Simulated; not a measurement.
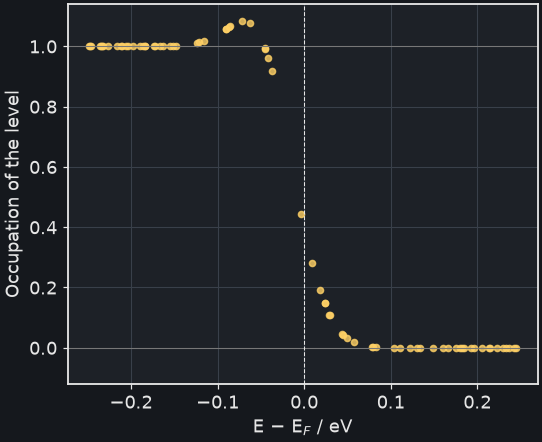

Occupations of the one-electron levels of the k mesh against their energy, from a run on Tc3Ru5, space group I4/mmm (No. 139), 8 atoms in the cell, with the program.

Name the smearing function and its width.

cold (Marzari-Vanderbilt) smearing with a width of 0.05 eV. The occupations overshoot 1 below the Fermi level (up to 1.08) but never turn negative, and they are not symmetric about it.

The run behind this (8 atoms in its input) took 6 min on one thread of Arm Neoverse N1. The host was shared, and the program was a development build.
